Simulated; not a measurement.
# WCl3F: from a guess to a relaxed structure

Where does this trial cell of WCl3F go when cell and atoms are let free?

Method: DFT PBE, scalar-relativistic, plane waves, PAW.

1 further run of the same task is left out (set aside as unsound or not needed).

### 1 Starting point

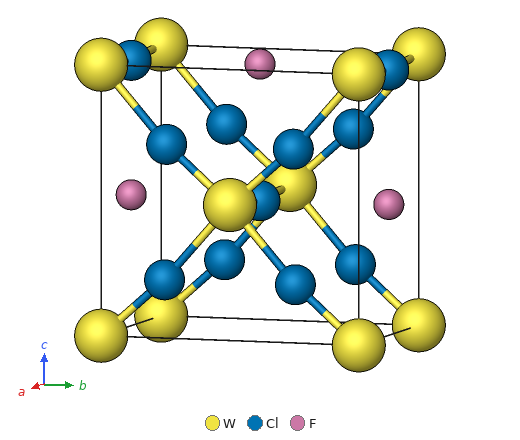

The starting structure, seen slightly off an axis (tungsten yellow, chlorine blue, fluorine pink). Atoms on the faces are drawn again on the opposite ones. The cell drawn here is the conventional one.

Structure file:

```cif
data_structure
_symmetry_space_group_name_H-M 'P 1'
_symmetry_Int_Tables_number 1
_cell_length_a 4.4901
_cell_length_b 4.5642
_cell_length_c 4.5642
_cell_angle_alpha 89.769
_cell_angle_beta 90.000
_cell_angle_gamma 90.000
_cell_volume 93.54
loop_
_atom_site_label
_atom_site_type_symbol
_atom_site_fract_x
_atom_site_fract_y
_atom_site_fract_z
_atom_site_occupancy
W1 W 0.00000 0.00000 0.00000 1
Cl1 Cl 0.50000 0.97900 0.97900 1
Cl2 Cl 0.00000 0.96900 0.46100 1
Cl3 Cl 0.00000 0.46100 0.96900 1
F1 F 0.50000 0.48300 0.48300 1
```

Recipe of the guess: species swapped into a database cell of KNbO3 (Amm2, No. 38), with F on the K sites, W on the Nb sites and Cl on the O sites. The dimensions are guesses.

### 2 A first look at the guess

The input, input.yaml:

```yaml
crystal:
  lattice:
    - [4.49009467, 0.0, 0.0]
    - [0.0, 3.22085995, 3.23386311]
    - [0.0, -3.22085995, 3.23386311]
  atoms:
    - { symbol: W, position: [0.0, 0.0, 0.0] }
    - { symbol: Cl, position: [0.5, 0.97899997, 0.97899997] }
    - { symbol: Cl, position: [0.0, 0.96899998, 0.461] }
    - { symbol: Cl, position: [0.0, 0.461, 0.96899998] }
    - { symbol: F, position: [0.5, 0.48300001, 0.48300001] }
basis:
  ecutwfc: 420
kpoints:
  mp_grid: { grid: [4, 4, 4] }
hamiltonian:
  xc: pbe
scf:
  occupations: { method: gaussian, width: 0.1 }
  lower_state_search: "off"
output:
  forces: true
  stress: true
  eigenvalues: true
```

On the command line:

```sh
$ dft run input.yaml --threads 1 --pin off --max-ram 2560MiB --backend cpu --events-out ev --progress --plain --runs-dir out
```

The log of the run, cut to the lines that bear on the results:

```text
Warning: RAYON_NUM_THREADS=1 ignored (pool sized by the plan → 1); use --threads N
[...]
Pseudopotentials: kind: paw
Pseudopotential: W, paw, valence charge 14, recommended cutoff 420 eV (normal), W.paw
Pseudopotential: Cl, paw, valence charge 7, recommended cutoff 420 eV (normal), Cl.paw
Pseudopotential: F, paw, valence charge 7, recommended cutoff 420 eV (normal), F.paw
Functional definition: PBE
[...]
Crystal: 5 atoms, lattice volume = 93.536 Å³
Basis set: ecut = 420 eV, 1835 PW (Γ), exchange–correlation on 64×64×64 points (8 copies of the dense FFT grid, shifted against one another)
Bands: 26, of which v1, the nominal top of the filled ones, is band 21 counted from 1 (20 counted from 0)
Symmetry: 4 space group operations
[...]
SCF converged after 7 iterations
Free energy (F): -14430.001889 eV
[...]
E sigma→0 (E₀):  -14429.998854 eV
Entropy (-TS):   -0.006071 eV (-1.214 meV/atom)
Fermi energy:    6.915526 eV
[...]
--- Forces (eV/Å), atoms counted from 1 ---
  atom   1  W     -0.00000000     0.00000000    -4.17968786
  atom   2  Cl    -0.00000000     0.00000000    -0.43704604
  atom   3  Cl     0.00000000    -2.69195660     2.29420240
  atom   4  Cl     0.00000000     2.69195660     2.29420240
  atom   5  F      0.00000000     0.00000000     0.02832547
[...]
--- Stress (GPa, compression-positive) ---
       11.127408      -0.000000       0.000000
       -0.000000      15.141761      -0.000000
        0.000000      -0.000000      12.882353
  P = ⅓ Tr σ = 13.0505 GPa (130.505 kbar)
--- Band table (eV; the first three rows and the last of 21) ---
[... band rows left out ...]
[...]
```

It took 5.1 s on 1 thread of Intel Xeon Platinum 8259CL at 2.50GHz (Skylake/Cascade Lake), shared host; peak memory 0.36 GiB.

From the probe: pressure 13.1 GPa, largest force 4.18 eV/Å, gap on this mesh none (metal). A cheap, loose relaxation comes first.

### 3 Coarse relaxation

Edit input.yaml of step 2 so:

```diff
@@ -24 +24,6 @@
   eigenvalues: true
+relax:
+  adjacent_minimum: "off"
+  f_tol: 0.04
+  max_steps: 70
+  cell: { stress_tol: 0.4 }
```

On the command line:

```sh
$ dft run input.yaml --threads 1 --pin off --max-ram 2560MiB --backend cpu --events-out ev --progress --plain --runs-dir out
```

The log of the run:

```text
Warning: RAYON_NUM_THREADS=1 ignored (pool sized by the plan → 1); use --threads N
Engine: dft, x86_64-unknown-linux-gnu
Pseudopotentials: kind: paw
Pseudopotential: W, paw, valence charge 14, recommended cutoff 420 eV (normal), W.paw
Pseudopotential: Cl, paw, valence charge 7, recommended cutoff 420 eV (normal), Cl.paw
Pseudopotential: F, paw, valence charge 7, recommended cutoff 420 eV (normal), F.paw
Functional definition: PBE
  parameter kappa = 0.804
  parameter beta = 0.06672455060314922
  exchange = pbe_x(kappa = kappa, mu = beta*pi^2/3)
  correlation = pbe_c(beta = beta)
Crystal: 5 atoms, lattice volume = 93.536 Å³
Basis set: ecut = 420 eV, 1835 PW (Γ), exchange–correlation on 64×64×64 points (8 copies of the dense FFT grid, shifted against one another)
Bands: 26, of which v1, the nominal top of the filled ones, is band 21 counted from 1 (20 counted from 0)
Symmetry: 4 space group operations
Space group: Amm2 (ITA 38), of the structure as read, at distance tolerance 4.5e-5 Å
k-points: 21 of 64 (time reversal used)
Non-local potential: W, projectors of the file, l = 0: 3, l = 1: 2, l = 2: 2, l = 3: 1
Non-local potential: Cl, projectors of the file, l = 0: 2, l = 1: 2, l = 2: 2
Non-local potential: F, projectors of the file, l = 0: 2, l = 1: 2, l = 2: 1
PAW form: soft (Blöchl's): semilocal exchange-correlation on the pseudo side does not see the compensation charge
PAW one-centre angular grid: W, 590 points (default); XC on 64 Gauss nodes
PAW one-centre angular grid: Cl, 110 points (default); XC on 64 Gauss nodes
PAW one-centre angular grid: F, 110 points (default); XC on 64 Gauss nodes
Initial density: superposition of atomic densities (neutral atoms: chi_scale 0, normalization atom), corrected by the library's trained network
Initial wavefunctions: pseudopotential atomic-orbital guess
Functional: x = pbe(κ = 0.804, μ = 0.2195149727645171), c = pbe(β = 0.06672455060314922)
SCF iter   1: F=—  HF=-14430.007081 eV  |F-HF|=—  |Δ(HF+E_count)|=         —  Δρ=4.78e-3  dr2=2.03e-2  ethr=1.77e-3  ⟨swp⟩=6.5  Hψ=2749  notcnv=0
preconditioner: auto → LDOS  [metal: Δε(μ)=0.085 eV  Ē_g=10.064 eV  σ=0.100 eV  W_gap=0.45  n_scr=18 (ndim 8)  ℏωp=22.4 eV  f_vac=0.036  D(μ)=1.18/eV (n_scr^D=6)  β→1.0]
SCF iter   2: F=—  HF=-14430.004664 eV  |F-HF|=—  |Δ(HF+E_count)|=   2.42e-3  Δρ=2.55e-3  dr2=9.62e-3  ethr=4.84e-5  ⟨swp⟩=2.0  Hψ=1143  notcnv=0  defer=1
SCF iter   3: F=—  HF=-14430.002108 eV  |F-HF|=—  |Δ(HF+E_count)|=   2.56e-3  Δρ=7.11e-4  dr2=6.60e-4  ethr=2.29e-5  ⟨swp⟩=2.0  Hψ=792  notcnv=0  defer=1
SCF iter   4: F=—  HF=-14430.001985 eV  |F-HF|=—  |Δ(HF+E_count)|=   1.23e-4  Δρ=1.75e-4  dr2=2.67e-5  ethr=1.57e-6  ⟨swp⟩=2.0  Hψ=755  notcnv=0  defer=1
SCF iter   5: F=—  HF=-14430.001889 eV  |F-HF|=—  |Δ(HF+E_count)|=   9.60e-5  Δρ=8.84e-5  dr2=7.46e-6  ethr=6.35e-8  ⟨swp⟩=2.0  Hψ=843  notcnv=0  defer=1
SCF iter   6: F=—  HF=-14430.001889 eV  |F-HF|=—  |Δ(HF+E_count)|=   1.54e-7  Δρ=1.67e-5  dr2=2.73e-7  ethr=1.78e-8  ⟨swp⟩=2.0  Hψ=586  notcnv=0  defer=1
SCF iter   7: F=-14430.001889 eV  HF=-14430.001889 eV  |F-HF|=1.74e-9  |Δ(HF+E_count)|=   3.12e-9  Δρ=6.01e-6  dr2=2.28e-8  ethr=2.38e-10  ⟨swp⟩=8.3  Hψ=2429  notcnv=0
SCF 1 converged in 7 iterations: F = -14430.001889 eV  dr2 = 2.28e-8
relax step   1: F+E_penalty+E_count = -14430.00188902 eV  Δ(F+E_penalty+E_count) = +0.000e0 eV  max|allowed force component| = 4.180e0 eV/Å  Δτ_max = 0.0000 Å  P = +13.051 GPa  Ω = 93.536 Å³  (7 SCF iters, dr2 threshold 1.00e-7 eV, accepted)
Crystal: 5 atoms, lattice volume = 103.433 Å³
Basis set: ecut = 420 eV, 2007 PW (Γ), exchange–correlation on 64×64×64 points (8 copies of the dense FFT grid, shifted against one another)
Initial density: handed on by an earlier stage of this run
Initial wavefunctions: those handed on with the density
iter 1 solved again at ethr=2.19e-3 eV; its pass at ethr=3.10e-3 eV (dr2=9.20e-1 eV) is discarded
SCF iter   1: F=—  HF=-14430.794844 eV  |F-HF|=—  |Δ(HF+E_count)|=         —  Δρ=2.01e-2  dr2=9.19e-1  ethr=2.19e-3  ⟨swp⟩=1.0  Hψ=2998  notcnv=0
preconditioner: auto → LDOS  [metal: Δε(μ)=0.061 eV  Ē_g=9.529 eV  σ=0.100 eV  W_gap=0.33  n_scr=26 (ndim 8)  ℏωp=21.3 eV  f_vac=0.057  D(μ)=1.73/eV (n_scr^D=6)  β→1.0]
SCF iter   2: F=—  HF=-14431.136534 eV  |F-HF|=—  |Δ(HF+E_count)|=   3.42e-1  Δρ=1.09e-1  dr2=2.02e1  ethr=2.19e-3  ⟨swp⟩=3.0  Hψ=1055  notcnv=0  defer=2  recentre
SCF iter   3: F=—  HF=-14430.714934 eV  |F-HF|=—  |Δ(HF+E_count)|=   4.22e-1  Δρ=1.50e-2  dr2=5.20e-1  ethr=2.19e-3  ⟨swp⟩=2.2  Hψ=1064  notcnv=0  defer=4
SCF iter   4: F=—  HF=-14430.658338 eV  |F-HF|=—  |Δ(HF+E_count)|=   5.66e-2  Δρ=9.75e-3  dr2=1.42e-1  ethr=1.24e-3  ⟨swp⟩=2.0  Hψ=723  notcnv=0  defer=15
SCF iter   5: F=—  HF=-14430.648351 eV  |F-HF|=—  |Δ(HF+E_count)|=   9.99e-3  Δρ=4.60e-3  dr2=3.91e-2  ethr=3.38e-4  ⟨swp⟩=1.0  Hψ=539  notcnv=0  defer=15
SCF iter   6: F=—  HF=-14430.646468 eV  |F-HF|=—  |Δ(HF+E_count)|=   1.88e-3  Δρ=2.67e-3  dr2=1.15e-2  ethr=9.32e-5  ⟨swp⟩=1.0  Hψ=599  notcnv=0  defer=15
SCF iter   7: F=—  HF=-14430.645909 eV  |F-HF|=—  |Δ(HF+E_count)|=   5.58e-4  Δρ=1.15e-3  dr2=2.46e-3  ethr=2.74e-5  ⟨swp⟩=1.0  Hψ=530  notcnv=0  defer=15
SCF iter   8: F=—  HF=-14430.645771 eV  |F-HF|=—  |Δ(HF+E_count)|=   1.38e-4  Δρ=4.25e-4  dr2=3.01e-4  ethr=5.86e-6  ⟨swp⟩=1.0  Hψ=530  notcnv=0  defer=15
SCF iter   9: F=—  HF=-14430.645693 eV  |F-HF|=—  |Δ(HF+E_count)|=   7.83e-5  Δρ=9.32e-5  dr2=1.57e-5  ethr=7.17e-7  ⟨swp⟩=1.0  Hψ=530  notcnv=0  defer=15
SCF iter  10: F=-14430.645692 eV  HF=-14430.645692 eV  |F-HF|=1.43e-7  |Δ(HF+E_count)|=   9.94e-7  Δρ=1.17e-5  dr2=1.67e-7  ethr=1.19e-9  ⟨swp⟩=7.4  Hψ=2364  notcnv=0
SCF 2 converged in 10 iterations: F = -14430.645692 eV  dr2 = 1.67e-7
relax step   2: F+E_penalty+E_count = -14430.64569168 eV  Δ(F+E_penalty+E_count) = -6.438e-1 eV  max|allowed force component| = 6.558e-1 eV/Å  Δτ_max = 0.0978 Å  P = -0.977 GPa  Ω = 103.433 Å³  energy of the carried Pulay correction = -8.373e-3 eV  (10 SCF iters, dr2 threshold 5.00e-7 eV, accepted)
Crystal: 5 atoms, lattice volume = 102.824 Å³
Basis set: ecut = 420 eV, 1999 PW (Γ), exchange–correlation on 64×64×64 points (8 copies of the dense FFT grid, shifted against one another)
iter 1 solved again at ethr=2.92e-5 eV; its pass at ethr=3.10e-3 eV (dr2=1.22e-2 eV) is discarded
SCF iter   1: F=—  HF=-14430.680490 eV  |F-HF|=—  |Δ(HF+E_count)|=         —  Δρ=4.68e-3  dr2=1.25e-2  ethr=2.92e-5  ⟨swp⟩=1.0  Hψ=2873  notcnv=0
preconditioner: auto → LDOS  [metal: Δε(μ)=0.180 eV  Ē_g=9.339 eV  σ=0.100 eV  W_gap=0.50  n_scr=26 (ndim 8)  ℏωp=21.4 eV  f_vac=0.044  D(μ)=2.11/eV (n_scr^D=18)  β→1.0]
SCF iter   2: F=—  HF=-14430.680396 eV  |F-HF|=—  |Δ(HF+E_count)|=   9.38e-5  Δρ=2.57e-3  dr2=9.76e-3  ethr=2.92e-5  ⟨swp⟩=2.0  Hψ=1000  notcnv=0
SCF iter   3: F=—  HF=-14430.677532 eV  |F-HF|=—  |Δ(HF+E_count)|=   2.86e-3  Δρ=5.49e-4  dr2=3.49e-4  ethr=2.32e-5  ⟨swp⟩=2.2  Hψ=880  notcnv=0
SCF iter   4: F=—  HF=-14430.677374 eV  |F-HF|=—  |Δ(HF+E_count)|=   1.58e-4  Δρ=1.28e-4  dr2=8.07e-6  ethr=8.31e-7  ⟨swp⟩=2.0  Hψ=796  notcnv=0
SCF iter   5: F=—  HF=-14430.677374 eV  |F-HF|=—  |Δ(HF+E_count)|=   1.84e-7  Δρ=6.47e-5  dr2=5.52e-6  ethr=1.92e-8  ⟨swp⟩=2.0  Hψ=876  notcnv=0
SCF iter   6: F=-14430.677374 eV  HF=-14430.677374 eV  |F-HF|=5.95e-8  |Δ(HF+E_count)|=   4.07e-7  Δρ=1.22e-5  dr2=1.28e-7  ethr=1.19e-9  ⟨swp⟩=3.7  Hψ=2055  notcnv=0
SCF 3 converged in 6 iterations: F = -14430.677374 eV  dr2 = 1.28e-7
relax step   3: F+E_penalty+E_count = -14430.67737381 eV  Δ(F+E_penalty+E_count) = -3.168e-2 eV  max|allowed force component| = 5.486e-1 eV/Å  Δτ_max = 0.0481 Å  P = -0.654 GPa  Ω = 102.824 Å³  energy of the carried Pulay correction = -7.882e-3 eV  (6 SCF iters, dr2 threshold 5.00e-7 eV, accepted)
[... 12 lines left out ...]
relax step   4: F+E_penalty+E_count = -14430.70453877 eV  Δ(F+E_penalty+E_count) = -2.716e-2 eV  max|allowed force component| = 1.388e-1 eV/Å  Δτ_max = 0.1240 Å  P = +0.741 GPa  Ω = 100.878 Å³  energy of the carried Pulay correction = -6.292e-3 eV  (7 SCF iters, dr2 threshold 5.00e-7 eV, accepted)
[... 12 lines left out ...]
relax step   5: F+E_penalty+E_count = -14430.70454836 eV  Δ(F+E_penalty+E_count) = -9.597e-6 eV  max|allowed force component| = 6.426e-2 eV/Å  Δτ_max = 0.0531 Å  P = +0.045 GPa  Ω = 101.575 Å³  energy of the carried Pulay correction = -6.865e-3 eV  (7 SCF iters, dr2 threshold 5.00e-7 eV, accepted)
[... 12 lines left out ...]
relax step   6: F+E_penalty+E_count = -14430.71032804 eV  Δ(F+E_penalty+E_count) = -5.780e-3 eV  max|allowed force component| = 1.006e-2 eV/Å  Δτ_max = 0.0524 Å  P = +0.085 GPa  Ω = 101.600 Å³  energy of the carried Pulay correction = -6.885e-3 eV  (7 SCF iters, dr2 threshold 5.00e-7 eV, accepted)
Initial wavefunctions: pseudopotential atomic-orbital guess (no wavefunctions were taken with the density)
iter 1 solved again at ethr=1.85e-6 eV; its pass at ethr=3.10e-3 eV (dr2=7.76e-4 eV) is discarded
SCF iter   1: F=—  HF=-14430.721487 eV  |F-HF|=—  |Δ(HF+E_count)|=         —  Δρ=6.14e-4  dr2=7.94e-5  ethr=1.85e-6  ⟨swp⟩=2.2  Hψ=3895  notcnv=0
preconditioner: auto → LDOS  [insulator: Δε(μ)=0.254 eV  Ē_g=9.442 eV  σ=0.100 eV  W_gap=0.66  n_scr=26 (ndim 8)  ℏωp=21.5 eV  f_vac=0.051  D(μ)=2.41/eV (n_scr^D=18)  ε∞_Penn≈6.2  β→1.0]
SCF iter   2: F=—  HF=-14430.722198 eV  |F-HF|=—  |Δ(HF+E_count)|=   7.11e-4  Δρ=6.78e-4  dr2=4.65e-4  ethr=1.89e-7  ⟨swp⟩=2.0  Hψ=904  notcnv=0
SCF iter   3: F=—  HF=-14430.722164 eV  |F-HF|=—  |Δ(HF+E_count)|=   3.41e-5  Δρ=1.13e-4  dr2=2.42e-5  ethr=1.89e-7  ⟨swp⟩=2.0  Hψ=903  notcnv=0
SCF iter   4: F=—  HF=-14430.722164 eV  |F-HF|=—  |Δ(HF+E_count)|=   7.05e-9  Δρ=2.04e-5  dr2=3.17e-7  ethr=5.76e-8  ⟨swp⟩=1.0  Hψ=546  notcnv=0
SCF iter   5: F=—  HF=-14430.722164 eV  |F-HF|=—  |Δ(HF+E_count)|=   2.13e-7  Δρ=2.62e-6  dr2=7.98e-9  ethr=7.55e-10  ⟨swp⟩=2.0  Hψ=612  notcnv=0
SCF iter   6: F=-14430.722164 eV  HF=-14430.722164 eV  |F-HF|=2.46e-10  |Δ(HF+E_count)|=  7.88e-10  Δρ=5.27e-7  dr2=3.52e-10  ethr=7.62e-12  ⟨swp⟩=4.7  Hψ=1979  notcnv=0
SCF 7 converged in 6 iterations: F = -14430.722164 eV  dr2 = 3.52e-10
relax step   7: F+E_penalty+E_count = -14430.72216394 eV  Δ(F+E_penalty+E_count) = -1.184e-2 eV  max|allowed force component| = 1.030e-2 eV/Å  Δτ_max = 0.0000 Å  P = +0.290 GPa  Ω = 101.600 Å³  stress off target by 3.72e-1 GPa  SCF on the basis re-selected at this cell (its energy is not comparable with the rows above)  (6 SCF iters)
basis re-selected at this cell: Δ(F+E_penalty+E_count) = -1.184e-2 eV, ΔP = +0.205 GPa vs the last step (what re-selecting the basis moved, of the pressure what is left beyond the Pulay correction that the steps carried, after the strain that the cell walked since its last selection, with what the two solves' SCF thresholds leave and, on support functions, any second-order correction that the steps lacked; it is no measure of the basis error at this ecutwfc). This SCF's stress stands 3.72e-1 GPa from its target on what of the cell is left free (relax.cell.stress_tol is 4.00e-1 GPa) and its largest allowed force component is 1.03e-2 eV/Å (relax.f_tol is 4.00e-2 eV/Å): within both
SCF converged after 6 iterations
Free energy (F): -14430.722164 eV
Harris-Foulkes:  -14430.722164 eV  (|F-HF|=2.46e-10)
Internal energy: -14430.710117 eV  (E = F + TS)
E sigma→0 (E₀):  -14430.716140 eV
Entropy (-TS):   -0.012047 eV (-2.409 meV/atom)
Fermi energy:    5.730567 eV
--- Per-component energies (eV) ---
  E_band       = -379.168938
  E_kinetic    = 1136.476747
  E_local      = -2714.430267  (includes V_loc(G=0)·N_el)
  E_nonlocal   = 160.324773
  E_hartree    = 960.907856
  E_xc         = -663.927037
  E_vxc        = -701.713986  (∫ρ·V_xc dr)
  E_paw        = -10740.762152  (= ΣΔE_a)
  E_vpaw       = -181.644256  (= ΣTr[D̂ρ^β])
  E_aug_tail   = 0.002224  (compensation charges beyond the density's cutoff)
  E_ewald      = -2569.302260
  E_smearing   = -0.012047  (= −TS)
  E_closure    = 0.000000  (closes the sum)
  Σ components = -14430.722164   (vs F -14430.722164, Δ=0.00e0)
--- Forces (eV/Å), atoms counted from 1 ---
  atom   1  W     -0.00000000    -0.00000000     0.00577550
  atom   2  Cl    -0.00000000    -0.00000000    -0.01030600
  atom   3  Cl     0.00000000     0.00488567    -0.00101624
  atom   4  Cl    -0.00000000    -0.00488567    -0.00101624
  atom   5  F     -0.00000000    -0.00000000     0.00655342
  max |Σ_I F_I| component: 9.56e-6 eV/Å
--- Stress (GPa, compression-positive) ---
        0.372119      -0.000000       0.000000
       -0.000000       0.290344      -0.000000
        0.000000      -0.000000       0.208226
  P = ⅓ Tr σ = 0.2902 GPa (2.902 kbar)
--- Band table (eV; the first three rows and the last of 21) ---
  k-point 0: bands = ["-69.7933", "-34.0497", "-34.0467", "-34.0447", "-13.1966", "-11.5657", "-10.6580", "-10.6450", "-0.1571", "-0.1484", "-0.1316", "2.3701", "2.3933", "2.3939", "2.4634", "2.4790", "2.4919", "3.9570", "3.9570", "3.9806", "5.4606", "5.4843", "5.4924", "5.9232", "5.9267", "8.9422"]
  k-point 1: bands = ["-69.7932", "-34.0504", "-34.0496", "-34.0454", "-13.1841", "-11.4287", "-10.6501", "-10.5559", "-1.1987", "-0.0423", "-0.0402", "1.5377", "1.5428", "1.8194", "2.2806", "2.4602", "2.4669", "3.9732", "5.1823", "5.1825", "5.3217", "5.4789", "5.4879", "5.9278", "7.0786", "10.6897"]
  k-point 2: bands = ["-69.7932", "-34.0548", "-34.0495", "-34.0454", "-13.1723", "-11.3141", "-10.6450", "-10.4130", "-2.1784", "0.1435", "0.1463", "0.9216", "0.9327", "1.5847", "2.1835", "2.4804", "2.4906", "3.9899", "5.1970", "5.3481", "5.3519", "5.9308", "6.3012", "6.3018", "7.3910", "13.6026"]
  k-point 20: bands = ["-69.7931", "-34.0585", "-34.0553", "-34.0533", "-13.1587", "-10.4036", "-10.3970", "-10.3846", "-3.0978", "-1.7758", "-1.7549", "-0.3598", "-0.3593", "-0.3497", "3.3844", "3.3847", "3.3849", "5.3516", "5.3535", "5.3539", "7.2443", "7.2615", "7.2637", "11.8694", "12.0676", "12.1706"]
--- Relaxed structure (6 steps of the walk, 6 accepted, 1 SCFs on fresh bases) ---
  F+E_penalty+E_count = -14430.72216394 eV   max|allowed force component| = 1.030e-2 eV/Å   (the final SCF, on the basis selected at the relaxed cell)
  cell:  # Å, volume = 101.5997 Å³
    - [4.661878831754019, -4.073368587828142e-83, 4.545425913436154e-17]
    - [3.273713865970497e-17, 3.295368985666911, 3.306720402320788]
    - [3.273713865970497e-17, -3.295368985666911, 3.306720402320788]
  atoms:
    - { symbol: W, position: [-5.8920130852085824e-18, -0.024562133289556372, -0.024562133289556372] }
    - { symbol: Cl, position: [0.5, 0.9683797779364199, 0.9683797779364199] }
    - { symbol: Cl, position: [1.0475646204115176e-18, 0.9657632181279368, 0.47297076210725125] }
    - { symbol: Cl, position: [1.047564620411516e-18, 0.47297076210725125, 0.9657632181279368] }
    - { symbol: F, position: [0.5, 0.5094483351179485, 0.5094483351179485] }
```

It took 42 s on 1 thread of Intel Xeon Platinum 8259CL at 2.50GHz (Skylake/Cascade Lake), shared host; peak memory 0.39 GiB.

The steps of the relaxation:

| step | energy from step 1 (eV/cell) | largest force component (eV/Å) | pressure (GPa) | volume (Å³) |
| --- | --- | --- | --- | --- |
| 1 | 0.0000 | 4.1797 | 13.05 | 93.54 |
| 2 | -0.6438 | 0.6558 | -0.98 | 103.43 |
| 3 | -0.6755 | 0.5486 | -0.65 | 102.82 |
| 4 | -0.7027 | 0.1388 | 0.74 | 100.88 |
| 5 | -0.7027 | 0.0643 | 0.04 | 101.58 |
| 6 | -0.7084 | 0.0101 | 0.09 | 101.60 |
| 7 | -0.7203 | 0.0103 | 0.29 | 101.60 |

Step 1 is the start. Step 7 repeats the geometry before it on a plane-wave basis chosen anew for that cell, so its energy need not be comparable with the rows above.

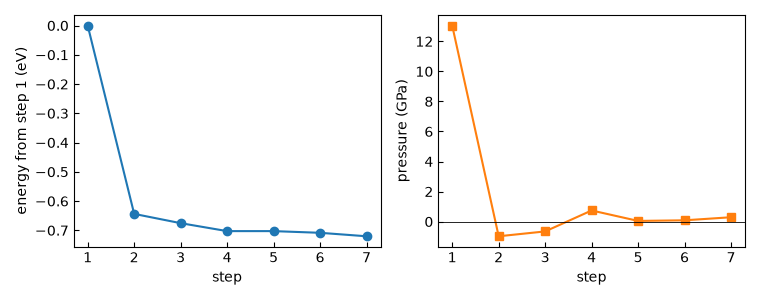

Energy and pressure along the relaxation.

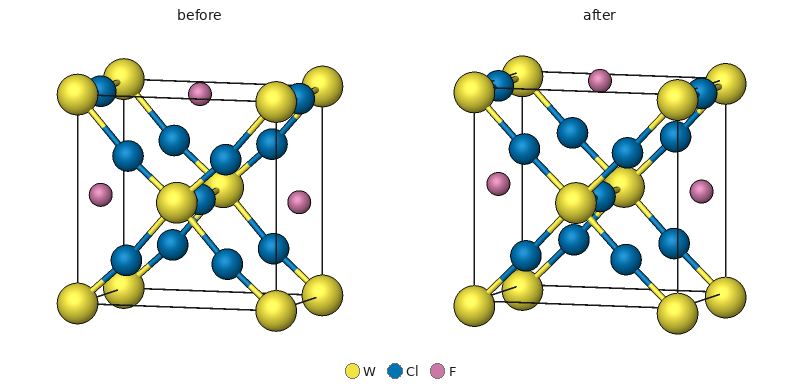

Before and after, at one scale.

Lengths and angles in the start's conventional setting:

|  | before | after | change |
| --- | --- | --- | --- |
| a (Å) | 4.490 | 4.662 | +3.8 % |
| b (Å) | 6.442 | 6.591 | +2.3 % |
| c (Å) | 6.468 | 6.613 | +2.3 % |
| volume (Å³/atom) | 18.71 | 20.32 | +8.6 % |
| shortest distance (Å) | 2.108 | 2.323 | +10.2 % |
| space group (0.01 Å) | Amm2 | Amm2 | same |

Forces and stress were held to the start's 4 operations: a distortion of lower symmetry was not tested.

[end of part 1 of 3]
